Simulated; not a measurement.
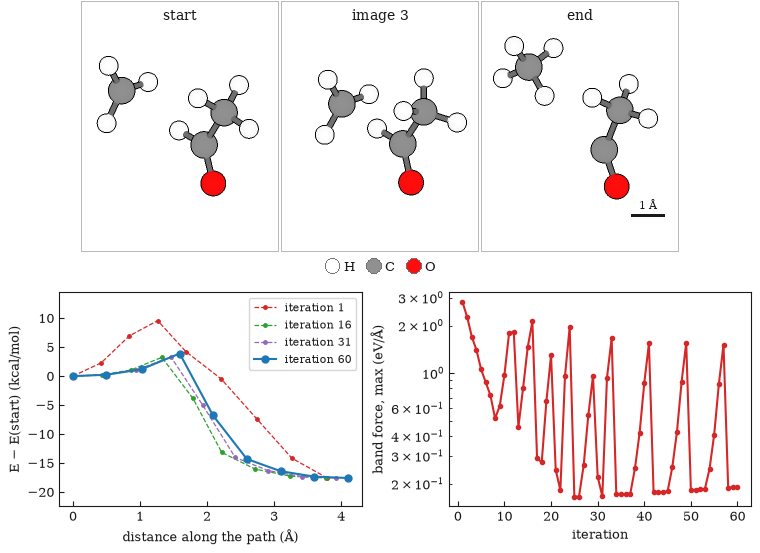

A nudged-elastic-band calculation for C3H7O (multiplicity 2), made up of C2H4O and CH3. Images are numbered from 0 (start) to 8 (end). The plot follows the band through its iterations. The picture is a ball-and-stick view, seen from a free direction.

Level of theory: UKS PBE0/def2-SVP. Run with 7 movable images; climbing image; force threshold 0.03 eV/Å; iteration limit 60; optimiser L-BFGS; largest step 0.02 Å; starting path through a guess of the saddle point.

**How did the profile develop, and is the result final?**

The result isn't final. The band hadn't converged when the run stopped after 60 iterations. The largest component of the band force went from 2.8 to 0.19 eV/Å. The barrier read from it is provisional, though the highest image hardly moved in the last two iterations. The step length is far from the usual. The first iteration put the highest image at 9.6 kcal/mol. The energy climbs by 3.9 kcal/mol to image 3 and then falls by 21.5 kcal/mol, so the end point sits at −17.6 kcal/mol.

Limits of the set-up: the start holds two separate molecules, 2.7 Å apart at their closest, whose relative position is a soft coordinate and is computed without a dispersion correction.

The run took 17 min on 2 threads of Arm Neoverse V1, with other jobs on the host, peak memory 0.24 GiB.
